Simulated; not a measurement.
# What BiTe (Fm-3m) distorts into

Wanted: the energy along a soft mode of BiTe (Fm-3m) and the structure at the end.

Program: an electronic-structure code. Level of theory: DFT PBEsol, scalar-relativistic, plane waves, PAW; PAW set soft_1. Results are calculated unless marked as measured.

## Step 1: The starting structure

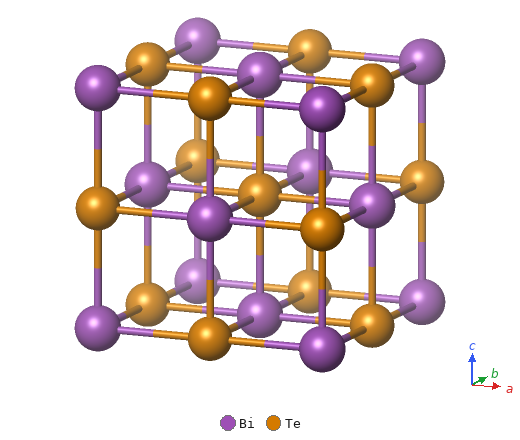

The cell as given, slightly off an axis (bismuth purple, tellurium orange). This picture shows the conventional cell, with its axes. Some periodic images of atoms are drawn too.

Coordinates:

```cif
data_structure
_symmetry_space_group_name_H-M 'P 1'
_symmetry_Int_Tables_number 1
_cell_length_a 4.5215
_cell_length_b 4.5215
_cell_length_c 4.5215
_cell_angle_alpha 60.000
_cell_angle_beta 60.000
_cell_angle_gamma 60.000
_cell_volume 65.36
loop_
_atom_site_label
_atom_site_type_symbol
_atom_site_fract_x
_atom_site_fract_y
_atom_site_fract_z
_atom_site_occupancy
Bi1 Bi 0.00000 0.00000 0.00000 1
Te2 Te 0.50000 0.50000 0.50000 1
```

## Step 2: The dispersion

The cell comes from relaxations at this level that are not shown. Stability and thermal properties need the whole zone. Linear response on a 4×4×4 q mesh gives force constants as far as a supercell of that size would.

input.yaml reads:

```yaml
crystal:
  lattice:
    - [0.0, 3.1971893407, 3.1971893407]
    - [3.1971893407, 0.0, 3.1971893407]
    - [3.1971893407, 3.1971893407, 0.0]
  atoms:
    - { symbol: Bi, position: [0.0, 0.0, 0.0] }
    - { symbol: Te, position: [0.5, 0.5, 0.5] }
kpoints:
  mp_grid: { grid: [12, 12, 12] }
hamiltonian:
  xc: pbesol
  pseudopotentials: { kind: paw, paw: { folder: soft_1 }, xc_functional: pbe }
scf:
  occupations: { method: methfessel_paxton, width: 0.2 }
output:
  eigenvalues: true
phonons:
  method: dfpt
  qmesh: [4, 4, 4]
  temperatures: { t_max: 1000, t_step: 50 }
  qpath:
    path:
      - [[0.0, 0.0, 0.0], [0.5, 0.0, 0.5], [0.625, 0.25, 0.625]]
      - [[0.375, 0.375, 0.75], [0.0, 0.0, 0.0], [0.5, 0.5, 0.5], [0.5, 0.25, 0.75], [0.5, 0.0, 0.5]]
    npoints: 10
```

Launch:

```sh
dft run input.yaml --threads 4 --pin off --max-ram 10240MiB --backend cpu --events-out ev --progress --plain --runs-dir out
```

Numbers of over 12 decimals in the logs are rounded to 6 here.

Log:

```text
Engine: dft, aarch64-unknown-linux-gnu
Pseudopotentials: kind: paw
Pseudopotential: Bi, paw, valence charge 15, recommended cutoff 420 eV (normal), soft_1/Bi.paw
Pseudopotential: Te, paw, valence charge 16, recommended cutoff 420 eV (normal), soft_1/Te.paw
Functional definition: PBEsol
  exchange = pbesol_x
  correlation = pbesol_c
Crystal: 2 atoms, lattice volume = 65.363 Å³
Basis set: ecut = 420 eV, 1243 PW (Γ), exchange–correlation on 64×64×64 points (8 copies of the dense FFT grid, shifted against one another)
Bands: 20, of which v1, the nominal top of the filled ones, is band 16 counted from 1 (15 counted from 0)
Symmetry: 48 space group operations
k-points: 72 of 1728
Non-local potential: Bi, projectors of the file, l = 0: 2, l = 1: 2, l = 2: 2, l = 3: 1
Non-local potential: Te, projectors of the file, l = 0: 2, l = 1: 2, l = 2: 2, l = 3: 1
PAW form: soft (Blöchl's): semilocal exchange-correlation on the pseudo side does not see the compensation charge
PAW frozen core: Bi, regenerated for the run's functional, and the local potential with it (the file was generated under x = pbe(κ = 0.804, μ = 0.219515), c = pbe(β = 0.066725))
PAW frozen core: Te, regenerated for the run's functional, and the local potential with it (the file was generated under x = pbe(κ = 0.804, μ = 0.219515), c = pbe(β = 0.066725))
PAW one-centre angular grid: Bi, 590 points (default); XC on 64 Gauss nodes
PAW one-centre angular grid: Te, 590 points (default); XC on 64 Gauss nodes
Initial density: superposition of atomic densities (chi_scale 0.1, normalization cell, long waves kept (reshape's long-wave potential 0.00 eV rms))
Initial wavefunctions: pseudopotential atomic-orbital guess
Functional: x = pbesol(κ = 0.804, μ = 0.123457), c = pbesol(β = 0.046)
SCF iter   1: F=—  HF=-19146.234622 eV  |F-HF|=—  |Δ(HF+E_count)|=         —  Δρ=9.38e-3  dr2=5.33e-2  ethr=3.10e-3  ⟨swp⟩=6.7  Hψ=7625  notcnv=0
preconditioner: auto → Kerker (q_TF=auto, 2.409 Å⁻¹)  [metal: Δε(μ)=0.054 eV  Ē_g=9.606 eV  σ=0.200 eV  W_gap=0.23  n_scr=14 (ndim 8)  ℏωp=15.2 eV  f_vac=0.000  D(μ)=1.21/eV (n_scr^D=8)]
SCF iter   2: F=—  HF=-19146.229247 eV  |F-HF|=—  |Δ(HF+E_count)|=   5.37e-3  S|Δr|=    0.00e0  Δρ=6.17e-3  dr2=2.43e-2  ethr=1.72e-4  ⟨swp⟩=1.1  Hψ=2047  notcnv=0
SCF iter   3: F=—  HF=-19146.226618 eV  |F-HF|=—  |Δ(HF+E_count)|=   2.63e-3  S|Δr|=    0.00e0  Δρ=7.64e-4  dr2=3.67e-4  ethr=7.83e-5  ⟨swp⟩=2.8  Hψ=2535  notcnv=0
SCF iter   4: F=—  HF=-19146.226710 eV  |F-HF|=—  |Δ(HF+E_count)|=   9.22e-5  S|Δr|=    0.00e0  Δρ=2.76e-4  dr2=6.84e-5  ethr=1.18e-6  ⟨swp⟩=2.0  Hψ=2013  notcnv=0
SCF iter   5: F=—  HF=-19146.226743 eV  |F-HF|=—  |Δ(HF+E_count)|=   3.34e-5  S|Δr|=    0.00e0  Δρ=1.27e-4  dr2=1.94e-5  ethr=2.21e-7  ⟨swp⟩=2.2  Hψ=2157  notcnv=0
SCF iter   6: F=—  HF=-19146.226753 eV  |F-HF|=—  |Δ(HF+E_count)|=   9.62e-6  S|Δr|=    0.00e0  Δρ=2.94e-5  dr2=8.55e-7  ethr=6.25e-8  ⟨swp⟩=2.0  Hψ=1757  notcnv=0
SCF iter   7: F=—  HF=-19146.226756 eV  |F-HF|=—  |Δ(HF+E_count)|=   2.95e-6  S|Δr|=    0.00e0  Δρ=5.35e-6  dr2=2.45e-8  ethr=2.76e-9  ⟨swp⟩=2.0  Hψ=1874  notcnv=0
SCF iter   8: F=—  HF=-19146.226756 eV  |F-HF|=—  |Δ(HF+E_count)|=   8.07e-9  S|Δr|=    0.00e0  Δρ=1.19e-6  dr2=8.23e-10  ethr=7.90e-11  ⟨swp⟩=2.0  Hψ=2174  notcnv=0
SCF iter   9: F=—  HF=-19146.226756 eV  |F-HF|=—  |Δ(HF+E_count)|=  2.55e-10  S|Δr|=    0.00e0  Δρ=2.50e-7  dr2=3.75e-11  ethr=2.65e-12  ⟨swp⟩=2.1  Hψ=2422  notcnv=0
SCF iter  10: F=-19146.226756 eV  HF=-19146.226756 eV  |F-HF|=3.64e-12  |Δ(HF+E_count)|=  1.82e-11  S|Δr|=    0.00e0  Δρ=6.05e-8  dr2=1.96e-12  ethr=1.00e-12  ⟨swp⟩=9.0  Hψ=8065  notcnv=0
SCF 1 converged in 10 iterations: F = -19146.226756 eV  dr2 = 1.96e-12
  greatest PAW one-centre occupation: 0.998 electrons in one spin orbital (limit 2), on the Te atom at site 1 (counted from 0), in its partial waves of l = 2
phonons: the bands overlap, so this run is a metal and interpolates without the dipole-dipole term. If the crystal is really an insulator or semiconductor, its LO-TO splitting is missing
NSCF: frozen V_eff on 72 k-points
WARN: eigensolver did not converge in 20 slots of this pass, the one above among them; of largest residual over every band (k=42): 1 band(s) unlocked (lowest unlocked band 19, counted from 0; max residual 2.88e-4 eV among the unlocked bands, 2.88e-4 eV over every band); of lowest unlocked band (k=11): band 19
NSCF: frozen V_eff on 163 k-points
DFPT response loops at q = (0, 0, 0) (fractional): preconditioner auto → Kerker (q_TF=auto, 2.409 Å⁻¹) (partly filled bands, converged f_vac=0.005); β = 1.00, the filter's whole step (`scf.mixing.beta` (0.50) is not read by the response loops under this deck's `scf.mixing.preconditioner`; to damp them name `kerker` or `kerker_dos`, under which they read `scf.mixing.beta`, and type it under 1.00, their step now; both keys bind the ground state too); Broyden in place of MSR1
NSCF: frozen V_eff on 1872 k-points
DFPT response loops at q = (0, 0, 0.25) (fractional): mixed as the last ones told, above
NSCF: frozen V_eff on 952 k-points
DFPT response loops at q = (0, 0, -0.5) (fractional): mixed as the last ones told, above
NSCF: frozen V_eff on 1020 k-points
DFPT response loops at q = (0, 0.25, 0.25) (fractional): mixed as the last ones told, above
NSCF: frozen V_eff on 3456 k-points
DFPT response loops at q = (0, 0.25, -0.5) (fractional): mixed as the last ones told, above
NSCF: frozen V_eff on 1872 k-points
DFPT response loops at q = (0, 0.25, -0.25) (fractional): mixed as the last ones told, above
NSCF: frozen V_eff on 560 k-points
DFPT response loops at q = (0, -0.5, -0.5) (fractional): mixed as the last ones told, above
NSCF: frozen V_eff on 1020 k-points
DFPT response loops at q = (0.25, -0.5, -0.25) (fractional): mixed as the last ones told, above
SCF converged after 10 iterations
Stability not checked: this state was not tested for a lower state beside it, because cold or Methfessel-Paxton smearing, or corrected tetrahedra, fill the levels in a way that the test cannot read (fill_not_monotonic; see scf.lower_state_search)
Free energy (F): -19146.226756 eV
Harris-Foulkes:  -19146.226756 eV  (|F-HF|=3.64e-12)
Internal energy: -19146.229288 eV  (E = F + TS)
E sigma→0 (E₀):  -19146.227389 eV
Entropy (-TS):   0.002532 eV (1.266 meV/atom)
Fermi energy:    10.194783 eV
--- Per-component energies (eV) ---
  E_band       = -352.331090
  E_kinetic    = 425.947242
  E_local      = -2875.880009  (includes V_loc(G=0)·N_el)
  E_nonlocal   = 478.068383
  E_hartree    = 1270.765282
  E_xc         = -272.678227
  E_vxc        = -233.666036  (∫ρ·V_xc dr)
  E_paw        = -15100.854891  (= ΣΔE_a)
  E_vpaw       = -688.331480  (= ΣTr[D̂ρ^β])
  E_aug_tail   = 0.000293  (compensation charges beyond the density's cutoff)
  E_ewald      = -3072.061967
  E_core_change = 0.464606  (= ΣΔE_core)
  E_smearing   = 0.002532  (= −TS)
  E_closure    = -0.000000  (closes the sum)
  Σ components = -19146.226756   (vs F -19146.226756, Δ=0.00e0)
--- Band table (eV; the first three rows and the last of 72) ---
  k-point 0: bands = [... 12 lower, 7.5859, 7.5859, 7.5859, 12.4397, 12.4397, 12.4397, 14.8173, 14.8173]
  k-point 1: bands = [... 12 lower, 7.6062, 7.6062, 7.6623, 12.1082, 12.1694, 12.1694, 14.6887, 14.9480]
  k-point 2: bands = [... 12 lower, 7.6701, 7.6701, 7.8472, 11.4135, 11.5556, 11.5556, 14.6470, 15.3259]
  k-point 71: bands = [... 12 lower, 5.0195, 5.0195, 8.6187, 9.9460, 14.2509, 14.2509, 15.3793, 15.3793]
--- Phonons (Γ-DFPT): 2 representative perturbations + reference (Σ response iterations 6) ---
  ASR residual: 5.818e-5 → 0.000e0 eV/Å²; symmetrization residual: 2.923e-5 eV/Å²
  ASR residual per site (eV/Å²): 9.59e-6 5.82e-5
  Γ frequencies (cm⁻¹): 0.00 0.00 0.00 98.53 98.53 98.53
--- Phonons (arbitrary-q DFPT): 8 irreducible q on the 4×4×4 mesh ---
  q = [0.0000, 0.0000, 0.0000] (star 1, of the zone-centre solve; hermiticity 2.07e-5, symmetrization 3.83e-12): -0.00 -0.00 -0.00 98.53 98.53 98.53
  q = [0.0000, 0.0000, 0.2500] (star 8, 2 solved perturbations on 936 of 1728 k-point pairs; hermiticity 5.37e-5, symmetrization 1.11e-11): 42.84 42.84 53.51 73.79 73.79 103.98
  q = [0.0000, 0.0000, -0.5000] (star 4, 2 solved perturbations on 476 of 1728 k-point pairs; hermiticity 1.02e-9, symmetrization 7.58e-10): 66.44 66.44 88.98 93.57 93.57 111.40
  q = [0.0000, 0.2500, 0.2500] (star 6, 4 solved perturbations in 1608 linear systems a pass and spin channel, the states on 510 of 1728 k-point pairs; hermiticity 4.18e-5, symmetrization 7.99e-13): 11.19 11.19 73.22 89.11 89.11 99.85
  q = [0.0000, 0.2500, -0.5000] (star 24, 4 solved perturbations in 5328 linear systems a pass and spin channel, the states on 1728 of 1728 k-point pairs; hermiticity 4.30e-5, symmetrization 2.08e-9): 48.72 51.37 59.77 77.73 81.22 94.73
  q = [0.0000, 0.2500, -0.2500] (star 12, 4 solved perturbations in 2892 linear systems a pass and spin channel, the states on 936 of 1728 k-point pairs; hermiticity 5.68e-5, symmetrization 3.26e-12): 12.07 65.48 72.36 81.84 91.50 103.67
  q = [0.0000, -0.5000, -0.5000] (star 3, 4 solved perturbations in 886 linear systems a pass and spin channel, the states on 280 of 1728 k-point pairs; hermiticity 3.14e-5, symmetrization 3.95e-10): -22.87 -22.87 31.31 65.57 65.57 72.17
  q = [0.2500, -0.5000, -0.2500] (star 6, 4 solved perturbations in 1544 linear systems a pass and spin channel, the states on 510 of 1728 k-point pairs; hermiticity 1.25e-5, symmetrization 4.84e-10): 25.80 25.80 71.80 71.80 75.41 96.37
  sum rule: each row above includes the acoustic sum rule's correction from the zone centre's row sums; it moved no ω² by more than (0.35 cm⁻¹)²
  mesh force constants: q→R imaginary residual 2.85e-18; ASR residual 5.818e-5 → 0.000e0 eV/Å²; symmetrization residual 2.220e-15 eV/Å²
  interpolated dispersion: 62 rows × 6 modes
  density of states and harmonic sums: on the 20×20×20 q-mesh, interpolated from the force constants of a 4×4×4 supercell (no non-analytic term)
  largest difference from the sums on the solved wave vectors: F 6.12e-4 eV, S 2.79e-6 and C_V 1.72e-6 eV/K
  zero-point energy: 0.024956 eV/cell   skipped modes (ω ≤ 0): 52, of them read as no rigid motion or as one in doubt: 49 (1.208e-1 modes/cell left out, lowest -22.87 cm⁻¹)   left out of the sums: 2.02e-2 of the cell's modes: C_V's classical limit lies that fraction below 3 k_B per atom; for a crystal, a wire or a layer, F and S can be off by more, and a phonons.interpolated_qmesh denser along its periods is the remedy for the sampling
```

Wall time 8.1 min (4 threads of Arm Neoverse V1, shared host); peak memory 4.8 GiB.

Numbers from this step:

```
volume per atom                                         : 32.68 Å³
gap on the k-mesh                                       : 0 eV
sum-rule residual before enforcement                    : 5.82e-5 eV/Å²
lowest frequency on the path                            : -22.87 cm⁻¹
point group                                             : m-3m
highest frequency on the path or at a solved wavevector : 111.4 cm⁻¹
highest optical mode at the zone centre (no LO-TO term) : 98.53 cm⁻¹
lowest optical zone-centre mode                         : 98.53 cm⁻¹
lowest mode on the q mesh (acoustic modes at Γ apart)   : -22.87 cm⁻¹
```

Frequencies (cm⁻¹) solved at each irreducible wavevector; negative means imaginary. Frequencies by wavevector, by row:

| q in reciprocal lattice units | star | mode 1 | mode 2 | mode 3 | mode 4 | mode 5 | mode 6 |
| --- | --- | --- | --- | --- | --- | --- | --- |
| 0 0 0 | 1 | 0 | 0 | 0 | 98.5 | 98.5 | 98.5 |
| 0 0 0.25 | 8 | 42.8 | 42.8 | 53.5 | 73.8 | 73.8 | 104 |
| 0 0 -0.5 | 4 | 66.4 | 66.4 | 89 | 93.6 | 93.6 | 111.4 |
| 0 0.25 0.25 | 6 | 11.2 | 11.2 | 73.2 | 89.1 | 89.1 | 99.8 |
| 0 0.25 -0.5 | 24 | 48.7 | 51.4 | 59.8 | 77.7 | 81.2 | 94.7 |
| 0 0.25 -0.25 | 12 | 12.1 | 65.5 | 72.4 | 81.8 | 91.5 | 103.7 |
| 0 -0.5 -0.5 | 3 | -22.9 | -22.9 | 31.3 | 65.6 | 65.6 | 72.2 |
| 0.25 -0.5 -0.25 | 6 | 25.8 | 25.8 | 71.8 | 71.8 | 75.4 | 96.4 |

Interpolated from a 4×4×4 q mesh. Phonon branches along the path, in cm⁻¹:

| point | branch 1 | branch 2 | branch 3 | branch 4 | branch 5 | branch 6 |
| --- | --- | --- | --- | --- | --- | --- |
| Γ | 0 | 0 | 0 | 98 | 98 | 98 |
| X | -23 | -23 | 31 | 66 | 66 | 72 |
| U | 22 | 54 | 60 | 71 | 73 | 84 |
| jump to K | 22 | 54 | 60 | 71 | 73 | 84 |
| Γ | 0 | 0 | 0 | 98 | 98 | 98 |
| L | 66 | 66 | 89 | 94 | 94 | 111 |
| W | 26 | 26 | 72 | 72 | 75 | 96 |
| X | -23 | -23 | 31 | 66 | 66 | 72 |

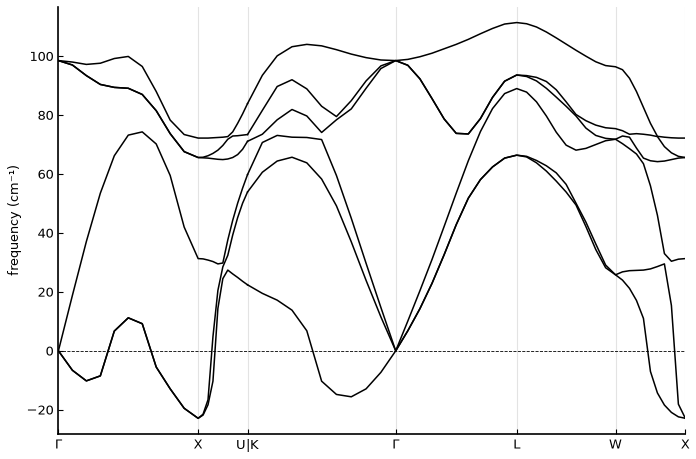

Phonon branches along the path.

Symmetry leaves 8 wavevectors to solve. The lowest mode among them, the acoustic zeros apart, lies at q = (0, -0.5, -0.5) and is imaginary, 22.9i cm⁻¹, so the energy falls along it.

## Step 3: The mode frozen in, largest atomic shift 0 Å

The mode followed lies at q = (0, -0.5, -0.5) with frequency 22.9i cm⁻¹ and is 2-fold degenerate, the softest among the wavevectors solved. At small amplitude the distorted cell has space group no. 63 by a symmetry search on the positions. The undistorted cell that holds it gives the zero of energy on the same k mesh.

System of this step: BiTe. The structure is cubic, space group Fm-3m (No. 225). Conventional cell: a = 6.394 Å, b = 6.394 Å, c = 6.394 Å, α = 90.00°, β = 90.00°, γ = 90.00°. Nearest to Bi lie 6 Te at 3.20 Å. Te has 6 Bi at 3.20 Å nearest. Farther neighbours and most contacts between anions are not listed.

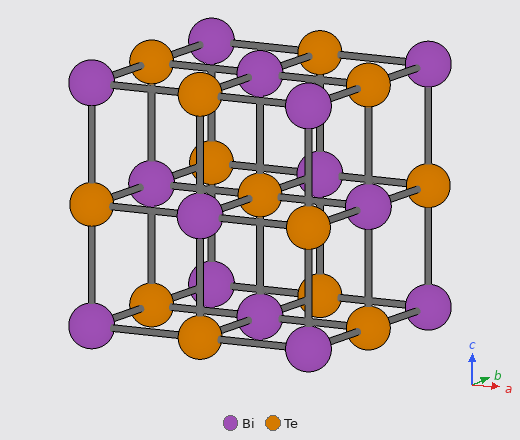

The cell of this step (bismuth purple, tellurium orange). Some periodic images of atoms are drawn too.

input.yaml, the sections that differ from step 2:

```yaml
crystal:
  lattice:
    - [0.0, -3.1971893407, -3.1971893407]
    - [0.0, 3.1971893407, -3.1971893407]
    - [6.3943786813, 0.0, 0.0]
  atoms:
    - { symbol: Bi, position: [0.5, 0.5, 0.5] }
    - { symbol: Bi, position: [0.0, 0.0, 0.0] }
    - { symbol: Te, position: [0.5, 0.5, 0.0] }
    - { symbol: Te, position: [0.0, 0.0, 0.5] }
kpoints:
  mp_grid: { grid: [10, 10, 8] }
output:
  forces: true
  stress: true
  eigenvalues: true
# hamiltonian, scf: as in step 2
# phonons: removed
```

Log:

```text
[...]
Crystal: 4 atoms, lattice volume = 130.727 Å³
Basis set: ecut = 420 eV, 2541 PW (Γ), exchange–correlation on 64×64×90 points (8 copies of the dense FFT grid, shifted against one another)
Bands: 38, of which v1, the nominal top of the filled ones, is band 31 counted from 1 (30 counted from 0)
Symmetry: 32 space group operations
[...]
k-points: 105 of 800
[...]
k-point 0: bands = [... 27 lower, 7.5854, 7.5854, 7.5897, 12.2632, 12.4404, 12.4404, 12.4423, 13.9726, ... 3 higher]
  k-point 1: bands = [... 27 lower, 7.5070, 7.5070, 7.8317, 11.7874, 12.3132, 12.4701, 12.4701, 13.8852, ... 3 higher]
  k-point 2: bands = [... 27 lower, 7.2964, 7.2964, 8.4273, 10.5630, 12.4629, 12.5730, 12.5730, 13.6536, ... 3 higher]
  k-point 104: bands = [... 27 lower, 5.0191, 8.6209, 8.6209, 9.9499, 9.9499, 14.2518, 14.2518, 14.2518, ... 3 higher]
[key lines of the parts left out:]
SCF converged after 7 iterations
Free energy (F): -38292.457051 eV
Fermi energy:    10.208846 eV
P = ⅓ Tr σ = 0.0319 GPa (0.319 kbar)
```

It took 6.9 s on 4 threads; peak memory 0.65 GiB; 27 s of CPU time.

This step gave:

```
pressure                         : 0.03191 GPa
energy from the undistorted cell : 0 meV/atom
```

The run ends at a pressure of 0.03 GPa.

## Step 4: The mode frozen in, largest atomic shift 0.08 Å

The atoms are moved along the unstable eigenvector, the largest shift by 0.08 Å, with the cell fixed.

input.yaml, the sections that differ from step 3:

```yaml
crystal:
  lattice:
    - [0.0, -3.1971893407, -3.1971893407]
    - [0.0, 3.1971893407, -3.1971893407]
    - [6.3943786813, 0.0, 0.0]
  atoms:
    - { symbol: Bi, position: [0.4948406157, 0.4948406157, 0.5] }
    - { symbol: Bi, position: [0.0051593843, 0.0051593843, 0.0] }
    - { symbol: Te, position: [0.5125109888, 0.5125109888, 0.0] }
    - { symbol: Te, position: [-0.0125109888, -0.0125109888, 0.5] }
# kpoints, hamiltonian, scf, output: as in step 3
```

Log:

```text
[...]
Crystal: 4 atoms, lattice volume = 130.727 Å³
Basis set: ecut = 420 eV, 2541 PW (Γ), exchange–correlation on 64×64×90 points (8 copies of the dense FFT grid, shifted against one another)
Bands: 38, of which v1, the nominal top of the filled ones, is band 31 counted from 1 (30 counted from 0)
Symmetry: 8 space group operations
[...]
k-points: 155 of 800
[...]
k-point 0: bands = [... 27 lower, 7.5787, 7.5818, 7.6066, 12.1946, 12.4320, 12.4550, 12.5169, 13.9156, ... 3 higher]
  k-point 1: bands = [... 27 lower, 7.4998, 7.5044, 7.8490, 11.7788, 12.2333, 12.4836, 12.5565, 13.8191, ... 3 higher]
  k-point 2: bands = [... 27 lower, 7.2880, 7.2961, 8.4422, 10.5590, 12.3544, 12.5818, 12.6847, 13.5600, ... 3 higher]
  k-point 154: bands = [... 27 lower, 5.0200, 8.6215, 8.6215, 9.9547, 9.9547, 14.2537, 14.2537, 14.2634, ... 3 higher]
[key lines of the parts left out:]
SCF converged after 7 iterations
Free energy (F): -38292.457835 eV
Fermi energy:    10.216141 eV
P = ⅓ Tr σ = 0.0469 GPa (0.469 kbar)
```

The job ended after 11 s (4 threads; peak memory 0.77 GiB; 41 s of CPU time).

This step gave:

```
pressure                         : 0.04692 GPa
energy from the undistorted cell : -0.171 meV/atom
```

The energy, extrapolated to zero smearing, is -0.17 meV/atom against the undistorted cell.

The run ends at a pressure of 0.05 GPa, with forces up to 0.020 eV/Å.

## Step 5: Energy along the mode, all amplitudes (two of the runs are shown above)

An imaginary frequency means negative curvature, so the energy should fall and then rise again as anharmonic terms take over.

Numbers from this step:

| Item | Value |
| --- | --- |
| depth at the lowest point sampled | 0.171 meV/atom |
| largest atomic shift at that point | 0.08 Å |

The energy from the parent by largest atomic shift:

| largest atomic shift (Å) | energy from the parent (meV/atom) |
| --- | --- |
| 0.0000 | 0 |
| 0.0400 | -0.075 |
| 0.0800 | -0.171 |
| 0.1400 | 0.424 |
| 0.2200 | 4.41 |

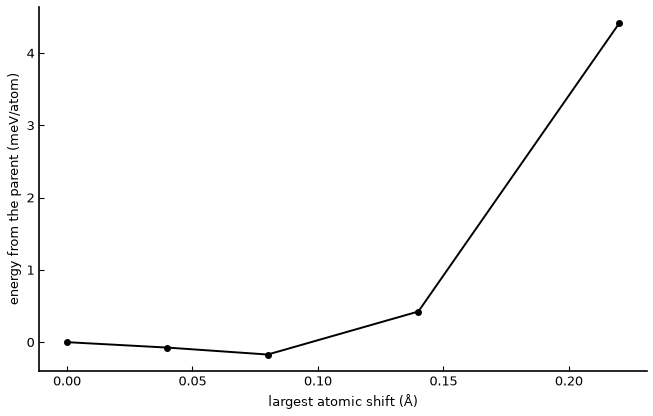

Energy from the parent against largest atomic shift.

Displacement at unit largest shift by atom:

| atom | x (Å) | y (Å) | z (Å) | size |
| --- | --- | --- | --- | --- |
| Bi1 | 0.00 | 0.00 | 0.41 | 0.41 |
| Bi2 | 0.00 | 0.00 | -0.41 | 0.41 |
| Te3 | 0.00 | 0.00 | -1.00 | 1.00 |
| Te4 | 0.00 | 0.00 | 1.00 | 1.00 |

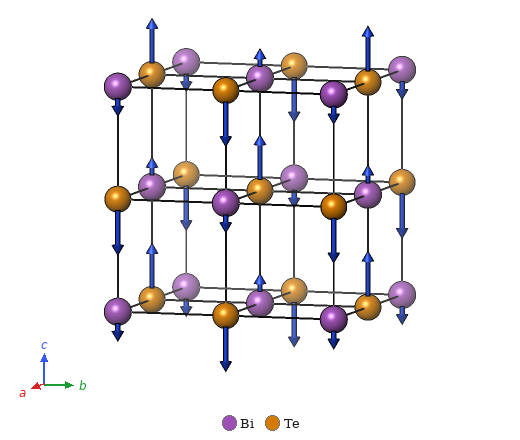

Displacement at unit largest shift as arrows, the longest 1 Å. Some periodic images of atoms are drawn too.

The lowest of the steps tried is at 0.08 Å, 0.171 meV/atom below the parent; the bottom of the well need not coincide with a step.

(Part 1 of 2 ends here.)

[Logs are printed without paths, hosts, clocks, repeated set-up lines and the standing remarks that a program may print on its own settings, such as how far it seeks lower states.]

[Hosts, paths, dates, database ids (printed as entryN), source tags and the programs' standing remarks are cut or masked in the printed files.]
